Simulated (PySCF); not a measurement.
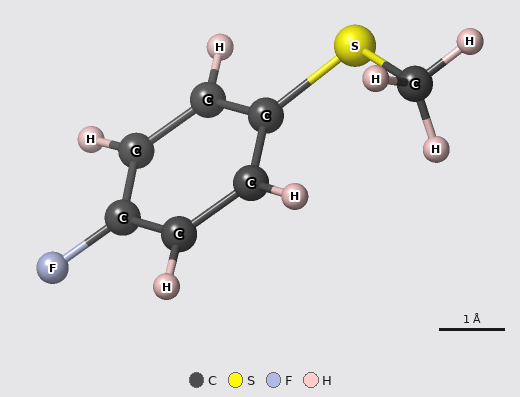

Fig. 1: The structure (ball-and-stick view, seen at a tilt).

# Run report: C7H7FS, NMR shielding calculation

System: C7H7FS (4-fluorothioanisole), SMILES CSc1ccc(F)cc1.
Method: GIAO LDA/pcSseg-1 NMR shielding, non-relativistic, gas phase (PySCF 2.14.0).

Some settings of this run were made unusual or wrong on purpose. The geometry comes from this level: GFN2-xTB.

The input:
```
{"job": {"kind": "nmr", "xc": "LDA", "basis": "pcSseg-1", "pop": true, "grid": 0, "scf": {"max_cycle": 76}}, "charge": 0, "multiplicity": 1}
C      2.917317    -0.500851     0.216522
S      1.997317     0.878749    -0.521889
C      0.303188     0.457782    -0.259711
C     -0.122604    -0.700890     0.376178
C     -1.475792    -0.942185     0.539567
C     -2.388739    -0.023747     0.059292
F     -3.708587    -0.263085     0.218072
C     -1.985212     1.137073    -0.579162
C     -0.635666     1.373456    -0.734036
H      2.676807    -1.427381    -0.296316
H      2.700811    -0.566528     1.278652
H      3.965983    -0.261589     0.069329
H      0.582756    -1.424338     0.751032
H     -1.822137    -1.834572     1.036510
H     -2.721848     1.835658    -0.942337
H     -0.291192     2.271393    -1.223114
```

The first line tells a small driver script what to run in PySCF; the rest is the geometry in Å.

Hardware: 1 CPU thread, shared host.

Command:
```bash
OMP_NUM_THREADS=1 python <driver script> task.json out
```

Output:
```
final grid: 14656 points
cycle   1  E = -764.2816763051  dE =  1.185e+00  |g| = 6.282e-01  |ddm| = 4.134e+00
cycle   2  E = -764.1729877140  dE =  1.087e-01  |g| = 9.420e-01  |ddm| = 1.430e+00
cycle   3  E = -764.3658468944  dE = -1.929e-01  |g| = 1.743e-01  |ddm| = 9.260e-01
cycle   4  E = -764.3730108508  dE = -7.164e-03  |g| = 7.053e-02  |ddm| = 2.569e-01
cycle   5  E = -764.3741962902  dE = -1.185e-03  |g| = 2.708e-02  |ddm| = 9.810e-02
cycle   6  E = -764.3743982153  dE = -2.019e-04  |g| = 3.926e-03  |ddm| = 3.947e-02
cycle   7  E = -764.3744000675  dE = -1.852e-06  |g| = 2.795e-03  |ddm| = 6.948e-03
cycle   8  E = -764.3744019684  dE = -1.901e-06  |g| = 6.626e-04  |ddm| = 3.126e-03
cycle   9  E = -764.3744020733  dE = -1.049e-07  |g| = 2.887e-04  |ddm| = 1.059e-03
cycle  10  E = -764.3744020974  dE = -2.412e-08  |g| = 5.726e-05  |ddm| = 3.376e-04
cycle  11  E = -764.3744020980  dE = -6.553e-10  |g| = 2.717e-05  |ddm| = 9.357e-05
converged SCF energy = -764.3744020980

GIAO shielding tensors (ppm)
atom      isotropic    diamagn.    paramagn.     s11        s22        s33       span
  0 C      164.886     253.407     -88.521    155.816    157.416    181.425     25.609
  1 S      449.209    1057.181    -607.972    301.758    361.061    684.807    383.049
  2 C       36.044     263.146    -227.102    -46.565      8.501    146.195    192.761
  3 C       56.242     254.758    -198.516    -42.950     39.113    172.562    215.512
  4 C       59.140     256.566    -197.425    -27.713     43.259    161.875    189.588
  5 C        8.511     255.243    -246.733    -66.232     20.860     70.904    137.136
  6 F      273.311     476.292    -202.981    198.627    273.430    347.876    149.249
  7 C       59.878     257.300    -197.422    -25.573     42.910    162.295    187.868
  8 C       50.280     252.163    -201.884    -46.425     38.078    159.185    205.610
  9 H       28.866      30.896      -2.029     24.344     26.228     36.027     11.682
 10 H       28.868      30.904      -2.036     24.352     26.243     36.009     11.657
 11 H       28.931      27.614       1.317     23.716     26.352     36.725     13.010
 12 H       24.471      34.398      -9.927     19.620     23.190     30.603     10.984
 13 H       24.039      29.489      -5.450     20.595     24.349     27.173      6.578
 14 H       24.080      28.154      -4.074     20.737     24.766     26.737      6.000
 15 H       23.904      30.987      -7.083     19.497     23.207     29.008      9.512
```

Outcome:

- outcome: converged
- total energy: −764.374402 hartree
- HOMO: −5.23 eV
- LUMO: −1.69 eV
- dipole moment: 2.13 D
- isotropic shielding, C: 8.5 to 164.9 ppm
- isotropic shielding, S: 449.2 ppm
- isotropic shielding, F: 273.3 ppm
- isotropic shielding, H: 23.9 to 28.9 ppm
- wall time: 41 s
- peak memory: 0.71 GiB

What went wrong:

Some settings of this run were drawn to be unusual or wrong; see grid = 0. It converged; results that depend on the unusual settings are not reference values.

Hardware used: one thread of Intel Xeon Platinum 8488C. The machine was shared with other jobs.
